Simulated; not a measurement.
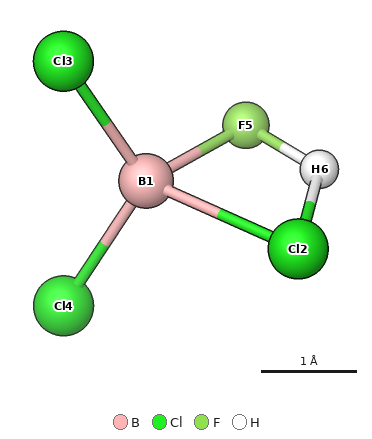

*The starting structure (ball-and-stick view, seen at a tilt; atoms are numbered from 1 in the order of the input).*

**Molecular dynamics, with input and output: BHCl3F (part 1 of 3)**

BHCl3F, computed with RHF/6-31G*.

It belongs to a series of runs on one base structure; here: dynamics from the highest image of the converged band. Figures and captions count atoms from 1; the log counts them from 0 in places.

Input file:
```yaml
crystal:
  periodic: [false, false, false]
  atoms:
    - { symbol: B, position_ang: [0.014363, -0.266409, -0.014114] }
    - { symbol: Cl, position_ang: [0.009893, 0.189156, 2.011492] }
    - { symbol: Cl, position_ang: [1.533103, 0.207161, -0.771517] }
    - { symbol: Cl, position_ang: [-1.529466, 0.135459, -0.762166] }
    - { symbol: F, position_ang: [0.0494, -1.7044, 0.435406] }
    - { symbol: H, position_ang: [0.043005, -1.290168, 1.511599] }
basis:
  gaussian: { orbitals: "6-31G*" }
hamiltonian:
  xc: hf
md:
  timestep: 0.5
  n_steps: 200
  ensemble: nve
  temperature: 300.0
  initial_velocities: maxwell_boltzmann
  seed: 7586
```

Run as:
```bash
dft run input.yaml --threads 1 --pin off --max-ram 2048MiB --backend cpu --events-out ev --progress --plain --runs-dir out
```

Log:
```
Engine: dft, aarch64-unknown-linux-gnu
Functional definition: HF
  exchange = exact_x
  correlation = 0
907 factors; integrals over basis functions are off by at most 6.3e-4 eV
mean field evaluation 1: about -40902.0797 eV, gradient 2.9e1 eV
mean field evaluation 2: about -40902.1514 eV, gradient 2.9e1 eV
mean field evaluation 4: about -40904.3742 eV, gradient 2.2e0 eV
mean field evaluation 8: about -40904.4001 eV, gradient 1.9e-1 eV
mean field -40904.40022620 eV, -1503.2089823146 hartree, gradient 1.7e-5 eV, S^2 0.000000; 0 other end points of the search recorded, 0 dependent functions left out
the calculation of the forces begins
reference -40904.40022620 eV, -1503.2089823146 hartree; 33, 33 occupied and 56, 56 virtual orbitals, 907 factors
md step     0: t =     0.00 fs  T =   300.0 K  F+E_penalty+E_count = -40904.40022620 eV  E_kin = 0.155112 eV  conserved = -40904.24511420 eV  (36 SCF iters)
these checks for a lower state are left out or cut short: starts, cluster_reference, orbital_swaps, neighbouring_geometries, increment
907 factors; integrals over basis functions are off by at most 6.2e-4 eV
mean field evaluation 16: about -40904.4005 eV, gradient 2.5e-3 eV
mean field -40904.40051063 eV, -1503.2089927672 hartree, gradient 1.8e-5 eV, S^2 0.000000; 0 other end points of the search recorded, 0 dependent functions left out
the calculation of the forces begins
reference -40904.40051063 eV, -1503.2089927672 hartree; 33, 33 occupied and 56, 56 virtual orbitals, 907 factors
md step     1: t =     0.50 fs  T =   300.6 K  F+E_penalty+E_count = -40904.40051063 eV  E_kin = 0.155397 eV  conserved = -40904.24511392 eV  (28 SCF iters)
[... from here on the SCF iterations and repeated set-up lines of each step are left out, up to the last step ...]
md step     2: t =     1.00 fs  T =   302.3 K  F+E_penalty+E_count = -40904.40139963 eV  E_kin = 0.156294 eV  conserved = -40904.24510530 eV  (28 SCF iters)
md step     3: t =     1.50 fs  T =   305.5 K  F+E_penalty+E_count = -40904.40305132 eV  E_kin = 0.157962 eV  conserved = -40904.24508908 eV  (27 SCF iters)
md step     4: t =     2.00 fs  T =   310.8 K  F+E_penalty+E_count = -40904.40574960 eV  E_kin = 0.160683 eV  conserved = -40904.24506611 eV  (28 SCF iters)
md step     5: t =     2.50 fs  T =   318.8 K  F+E_penalty+E_count = -40904.40989111 eV  E_kin = 0.164852 eV  conserved = -40904.24503874 eV  (35 SCF iters)
md step     6: t =     3.00 fs  T =   330.6 K  F+E_penalty+E_count = -40904.41595854 eV  E_kin = 0.170948 eV  conserved = -40904.24501017 eV  (35 SCF iters)
md step     7: t =     3.50 fs  T =   347.1 K  F+E_penalty+E_count = -40904.42447373 eV  E_kin = 0.179487 eV  conserved = -40904.24498624 eV  (35 SCF iters)
md step     8: t =     4.00 fs  T =   369.3 K  F+E_penalty+E_count = -40904.43591518 eV  E_kin = 0.190939 eV  conserved = -40904.24497633 eV  (35 SCF iters)
md step     9: t =     4.50 fs  T =   397.6 K  F+E_penalty+E_count = -40904.45058953 eV  E_kin = 0.205596 eV  conserved = -40904.24499329 eV  (34 SCF iters)
md step    10: t =     5.00 fs  T =   432.1 K  F+E_penalty+E_count = -40904.46845990 eV  E_kin = 0.223411 eV  conserved = -40904.24504921 eV  (35 SCF iters)
md step    11: t =     5.50 fs  T =   471.6 K  F+E_penalty+E_count = -40904.48897874 eV  E_kin = 0.243828 eV  conserved = -40904.24515060 eV  (34 SCF iters)
md step    12: t =     6.00 fs  T =   514.0 K  F+E_penalty+E_count = -40904.51102575 eV  E_kin = 0.265742 eV  conserved = -40904.24528393 eV  (34 SCF iters)
md step    13: t =     6.50 fs  T =   556.5 K  F+E_penalty+E_count = -40904.53313708 eV  E_kin = 0.287735 eV  conserved = -40904.24540257 eV  (35 SCF iters)
md step    14: t =     7.00 fs  T =   597.2 K  F+E_penalty+E_count = -40904.55419161 eV  E_kin = 0.308760 eV  conserved = -40904.24543112 eV  (35 SCF iters)
md step    15: t =     7.50 fs  T =   636.6 K  F+E_penalty+E_count = -40904.57446199 eV  E_kin = 0.329156 eV  conserved = -40904.24530563 eV  (34 SCF iters)
md step    16: t =     8.00 fs  T =   679.5 K  F+E_penalty+E_count = -40904.59639928 eV  E_kin = 0.351347 eV  conserved = -40904.24505201 eV  (33 SCF iters)
md step    17: t =     8.50 fs  T =   733.5 K  F+E_penalty+E_count = -40904.62407280 eV  E_kin = 0.379242 eV  conserved = -40904.24483127 eV  (33 SCF iters)
md step    18: t =     9.00 fs  T =   804.4 K  F+E_penalty+E_count = -40904.66075378 eV  E_kin = 0.415899 eV  conserved = -40904.24485518 eV  (33 SCF iters)
md step    19: t =     9.50 fs  T =   891.1 K  F+E_penalty+E_count = -40904.70594912 eV  E_kin = 0.460753 eV  conserved = -40904.24519654 eV  (34 SCF iters)
md step    20: t =    10.00 fs  T =   984.1 K  F+E_penalty+E_count = -40904.75451640 eV  E_kin = 0.508823 eV  conserved = -40904.24569364 eV  (33 SCF iters)
md step    21: t =    10.50 fs  T =  1069.6 K  F+E_penalty+E_count = -40904.79911184 eV  E_kin = 0.553039 eV  conserved = -40904.24607331 eV  (35 SCF iters)
md step    22: t =    11.00 fs  T =  1137.4 K  F+E_penalty+E_count = -40904.83421732 eV  E_kin = 0.588061 eV  conserved = -40904.24615664 eV  (34 SCF iters)
md step    23: t =    11.50 fs  T =  1185.4 K  F+E_penalty+E_count = -40904.85883354 eV  E_kin = 0.612889 eV  conserved = -40904.24594429 eV  (33 SCF iters)
md step    24: t =    12.00 fs  T =  1220.3 K  F+E_penalty+E_count = -40904.87652540 eV  E_kin = 0.630963 eV  conserved = -40904.24556262 eV  (33 SCF iters)
md step    25: t =    12.50 fs  T =  1253.9 K  F+E_penalty+E_count = -40904.89351382 eV  E_kin = 0.648342 eV  conserved = -40904.24517195 eV  (33 SCF iters)
md step    26: t =    13.00 fs  T =  1298.2 K  F+E_penalty+E_count = -40904.91615586 eV  E_kin = 0.671246 eV  conserved = -40904.24490971 eV  (33 SCF iters)
md step    27: t =    13.50 fs  T =  1361.3 K  F+E_penalty+E_count = -40904.94872888 eV  E_kin = 0.703858 eV  conserved = -40904.24487058 eV  (32 SCF iters)
md step    28: t =    14.00 fs  T =  1444.4 K  F+E_penalty+E_count = -40904.99189480 eV  E_kin = 0.746796 eV  conserved = -40904.24509887 eV  (32 SCF iters)
md step    29: t =    14.50 fs  T =  1540.4 K  F+E_penalty+E_count = -40905.04203277 eV  E_kin = 0.796467 eV  conserved = -40904.24556535 eV  (32 SCF iters)
md step    30: t =    15.00 fs  T =  1635.6 K  F+E_penalty+E_count = -40905.09179080 eV  E_kin = 0.845657 eV  conserved = -40904.24613422 eV  (32 SCF iters)
md step    31: t =    15.50 fs  T =  1713.2 K  F+E_penalty+E_count = -40905.13234895 eV  E_kin = 0.885805 eV  conserved = -40904.24654443 eV  (32 SCF iters)
md step    32: t =    16.00 fs  T =  1762.0 K  F+E_penalty+E_count = -40905.15750432 eV  E_kin = 0.911009 eV  conserved = -40904.24649498 eV  (32 SCF iters)
md step    33: t =    16.50 fs  T =  1783.6 K  F+E_penalty+E_count = -40905.16810425 eV  E_kin = 0.922214 eV  conserved = -40904.24589010 eV  (32 SCF iters)
md step    34: t =    17.00 fs  T =  1795.0 K  F+E_penalty+E_count = -40905.17315777 eV  E_kin = 0.928066 eV  conserved = -40904.24509131 eV  (32 SCF iters)
md step    35: t =    17.50 fs  T =  1817.2 K  F+E_penalty+E_count = -40905.18431712 eV  E_kin = 0.939560 eV  conserved = -40904.24475754 eV  (32 SCF iters)
md step    36: t =    18.00 fs  T =  1859.0 K  F+E_penalty+E_count = -40905.20640483 eV  E_kin = 0.961196 eV  conserved = -40904.24520880 eV  (31 SCF iters)
md step    37: t =    18.50 fs  T =  1908.7 K  F+E_penalty+E_count = -40905.23292187 eV  E_kin = 0.986866 eV  conserved = -40904.24605562 eV  (31 SCF iters)
md step    38: t =    19.00 fs  T =  1943.6 K  F+E_penalty+E_count = -40905.25153348 eV  E_kin = 1.004897 eV  conserved = -40904.24663619 eV  (31 SCF iters)
md step    39: t =    19.50 fs  T =  1947.7 K  F+E_penalty+E_count = -40905.25364798 eV  E_kin = 1.007017 eV  conserved = -40904.24663117 eV  (31 SCF iters)
md step    40: t =    20.00 fs  T =  1921.0 K  F+E_penalty+E_count = -40905.23938653 eV  E_kin = 0.993217 eV  conserved = -40904.24617003 eV  (31 SCF iters)
md step    41: t =    20.50 fs  T =  1876.8 K  F+E_penalty+E_count = -40905.21595033 eV  E_kin = 0.970382 eV  conserved = -40904.24556856 eV  (32 SCF iters)
md step    42: t =    21.00 fs  T =  1833.1 K  F+E_penalty+E_count = -40905.19288558 eV  E_kin = 0.947785 eV  conserved = -40904.24510020 eV  (32 SCF iters)
md step    43: t =    21.50 fs  T =  1804.1 K  F+E_penalty+E_count = -40905.17772558 eV  E_kin = 0.932802 eV  conserved = -40904.24492385 eV  (35 SCF iters)
md step    44: t =    22.00 fs  T =  1795.3 K  F+E_penalty+E_count = -40905.17334788 eV  E_kin = 0.928255 eV  conserved = -40904.24509242 eV  (32 SCF iters)
md step    45: t =    22.50 fs  T =  1801.7 K  F+E_penalty+E_count = -40905.17710575 eV  E_kin = 0.931549 eV  conserved = -40904.24555690 eV  (32 SCF iters)
md step    46: t =    23.00 fs  T =  1809.5 K  F+E_penalty+E_count = -40905.18173052 eV  E_kin = 0.935591 eV  conserved = -40904.24613990 eV  (32 SCF iters)
md step    47: t =    23.50 fs  T =  1802.2 K  F+E_penalty+E_count = -40905.17833940 eV  E_kin = 0.931821 eV  conserved = -40904.24651810 eV  (32 SCF iters)
md step    48: t =    24.00 fs  T =  1770.2 K  F+E_penalty+E_count = -40905.16156882 eV  E_kin = 0.915241 eV  conserved = -40904.24632830 eV  (32 SCF iters)
md step    49: t =    24.50 fs  T =  1720.2 K  F+E_penalty+E_count = -40905.13491206 eV  E_kin = 0.889428 eV  conserved = -40904.24548372 eV  (32 SCF iters)
md step    50: t =    25.00 fs  T =  1676.9 K  F+E_penalty+E_count = -40905.11150541 eV  E_kin = 0.867024 eV  conserved = -40904.24448113 eV  (34 SCF iters)
md step    51: t =    25.50 fs  T =  1667.7 K  F+E_penalty+E_count = -40905.10640449 eV  E_kin = 0.862266 eV  conserved = -40904.24413840 eV  (34 SCF iters)
md step    52: t =    26.00 fs  T =  1702.0 K  F+E_penalty+E_count = -40905.12472176 eV  E_kin = 0.879977 eV  conserved = -40904.24474514 eV  (33 SCF iters)
md step    53: t =    26.50 fs  T =  1763.5 K  F+E_penalty+E_count = -40905.15751426 eV  E_kin = 0.911800 eV  conserved = -40904.24571468 eV  (33 SCF iters)
md step    54: t =    27.00 fs  T =  1825.5 K  F+E_penalty+E_count = -40905.19013837 eV  E_kin = 0.943870 eV  conserved = -40904.24626799 eV  (33 SCF iters)
md step    55: t =    27.50 fs  T =  1871.4 K  F+E_penalty+E_count = -40905.21375308 eV  E_kin = 0.967607 eV  conserved = -40904.24614589 eV  (33 SCF iters)
md step    56: t =    28.00 fs  T =  1903.3 K  F+E_penalty+E_count = -40905.22966983 eV  E_kin = 0.984071 eV  conserved = -40904.24559883 eV  (34 SCF iters)
md step    57: t =    28.50 fs  T =  1936.0 K  F+E_penalty+E_count = -40905.24600092 eV  E_kin = 1.000985 eV  conserved = -40904.24501591 eV  (34 SCF iters)
md step    58: t =    29.00 fs  T =  1986.4 K  F+E_penalty+E_count = -40905.27173341 eV  E_kin = 1.027049 eV  conserved = -40904.24468426 eV  (34 SCF iters)
md step    59: t =    29.50 fs  T =  2064.3 K  F+E_penalty+E_count = -40905.31206728 eV  E_kin = 1.067326 eV  conserved = -40904.24474122 eV  (28 SCF iters)
md step    60: t =    30.00 fs  T =  2167.9 K  F+E_penalty+E_count = -40905.36607601 eV  E_kin = 1.120879 eV  conserved = -40904.24519663 eV  (33 SCF iters)
md step    61: t =    30.50 fs  T =  2283.4 K  F+E_penalty+E_count = -40905.42654897 eV  E_kin = 1.180617 eV  conserved = -40904.24593179 eV  (34 SCF iters)
md step    62: t =    31.00 fs  T =  2389.3 K  F+E_penalty+E_count = -40905.48204689 eV  E_kin = 1.235377 eV  conserved = -40904.24666954 eV  (33 SCF iters)
md step    63: t =    31.50 fs  T =  2464.9 K  F+E_penalty+E_count = -40905.52146353 eV  E_kin = 1.274467 eV  conserved = -40904.24699687 eV  (32 SCF iters)
md step    64: t =    32.00 fs  T =  2502.3 K  F+E_penalty+E_count = -40905.54038407 eV  E_kin = 1.293796 eV  conserved = -40904.24658771 eV  (33 SCF iters)
md step    65: t =    32.50 fs  T =  2514.3 K  F+E_penalty+E_count = -40905.54559480 eV  E_kin = 1.299981 eV  conserved = -40904.24561430 eV  (35 SCF iters)
md step    66: t =    33.00 fs  T =  2527.9 K  F+E_penalty+E_count = -40905.55191132 eV  E_kin = 1.307043 eV  conserved = -40904.24486875 eV  (34 SCF iters)
md step    67: t =    33.50 fs  T =  2563.2 K  F+E_penalty+E_count = -40905.57035055 eV  E_kin = 1.325277 eV  conserved = -40904.24507325 eV  (33 SCF iters)
md step    68: t =    34.00 fs  T =  2614.4 K  F+E_penalty+E_count = -40905.59780564 eV  E_kin = 1.351773 eV  conserved = -40904.24603244 eV  (34 SCF iters)
md step    69: t =    34.50 fs  T =  2655.4 K  F+E_penalty+E_count = -40905.61982049 eV  E_kin = 1.372947 eV  conserved = -40904.24687341 eV  (34 SCF iters)
md step    70: t =    35.00 fs  T =  2661.7 K  F+E_penalty+E_count = -40905.62321717 eV  E_kin = 1.376215 eV  conserved = -40904.24700175 eV  (34 SCF iters)
md step    71: t =    35.50 fs  T =  2628.0 K  F+E_penalty+E_count = -40905.60527374 eV  E_kin = 1.358793 eV  conserved = -40904.24648086 eV  (33 SCF iters)
md step    72: t =    36.00 fs  T =  2567.8 K  F+E_penalty+E_count = -40905.57337861 eV  E_kin = 1.327661 eV  conserved = -40904.24571742 eV  (33 SCF iters)
md step    73: t =    36.50 fs  T =  2502.7 K  F+E_penalty+E_count = -40905.53909307 eV  E_kin = 1.294001 eV  conserved = -40904.24509171 eV  (34 SCF iters)
md step    74: t =    37.00 fs  T =  2451.1 K  F+E_penalty+E_count = -40905.51213444 eV  E_kin = 1.267311 eV  conserved = -40904.24482374 eV  (33 SCF iters)
md step    75: t =    37.50 fs  T =  2420.9 K  F+E_penalty+E_count = -40905.49668975 eV  E_kin = 1.251707 eV  conserved = -40904.24498298 eV  (27 SCF iters)
md step    76: t =    38.00 fs  T =  2407.4 K  F+E_penalty+E_count = -40905.49021622 eV  E_kin = 1.244710 eV  conserved = -40904.24550635 eV  (34 SCF iters)
md step    77: t =    38.50 fs  T =  2395.1 K  F+E_penalty+E_count = -40905.48454957 eV  E_kin = 1.238373 eV  conserved = -40904.24617695 eV  (34 SCF iters)
md step    78: t =    39.00 fs  T =  2365.3 K  F+E_penalty+E_count = -40905.46955265 eV  E_kin = 1.222941 eV  conserved = -40904.24661118 eV  (34 SCF iters)
md step    79: t =    39.50 fs  T =  2307.0 K  F+E_penalty+E_count = -40905.43918453 eV  E_kin = 1.192789 eV  conserved = -40904.24639593 eV  (34 SCF iters)
md step    80: t =    40.00 fs  T =  2228.2 K  F+E_penalty+E_count = -40905.39752317 eV  E_kin = 1.152053 eV  conserved = -40904.24547024 eV  (34 SCF iters)
md step    81: t =    40.50 fs  T =  2155.7 K  F+E_penalty+E_count = -40905.35903975 eV  E_kin = 1.114588 eV  conserved = -40904.24445175 eV  (33 SCF iters)
md step    82: t =    41.00 fs  T =  2117.5 K  F+E_penalty+E_count = -40905.33905609 eV  E_kin = 1.094818 eV  conserved = -40904.24423831 eV  (27 SCF iters)
md step    83: t =    41.50 fs  T =  2119.3 K  F+E_penalty+E_count = -40905.34075717 eV  E_kin = 1.095742 eV  conserved = -40904.24501514 eV  (26 SCF iters)
md step    84: t =    42.00 fs  T =  2140.1 K  F+E_penalty+E_count = -40905.35256201 eV  E_kin = 1.106537 eV  conserved = -40904.24602477 eV  (34 SCF iters)
md step    85: t =    42.50 fs  T =  2151.7 K  F+E_penalty+E_count = -40905.35897056 eV  E_kin = 1.112512 eV  conserved = -40904.24645812 eV  (34 SCF iters)
md step    86: t =    43.00 fs  T =  2140.1 K  F+E_penalty+E_count = -40905.35267197 eV  E_kin = 1.106515 eV  conserved = -40904.24615685 eV  (34 SCF iters)
md step    87: t =    43.50 fs  T =  2112.2 K  F+E_penalty+E_count = -40905.33755091 eV  E_kin = 1.092083 eV  conserved = -40904.24546745 eV  (35 SCF iters)
md step    88: t =    44.00 fs  T =  2087.0 K  F+E_penalty+E_count = -40905.32386828 eV  E_kin = 1.079054 eV  conserved = -40904.24481459 eV  (26 SCF iters)
md step    89: t =    44.50 fs  T =  2083.4 K  F+E_penalty+E_count = -40905.32170093 eV  E_kin = 1.077223 eV  conserved = -40904.24447828 eV  (28 SCF iters)
md step    90: t =    45.00 fs  T =  2111.5 K  F+E_penalty+E_count = -40905.33632446 eV  E_kin = 1.091751 eV  conserved = -40904.24457342 eV  (27 SCF iters)
md step    91: t =    45.50 fs  T =  2168.4 K  F+E_penalty+E_count = -40905.36622754 eV  E_kin = 1.121150 eV  conserved = -40904.24507770 eV  (26 SCF iters)
```

Run time: the run behind this (6 atoms in its input) took 6.8 min (wall time) on one thread of Arm Neoverse V1, with a peak memory of 0.17 GiB. The host was shared, so the time is rough. The program was a development build.
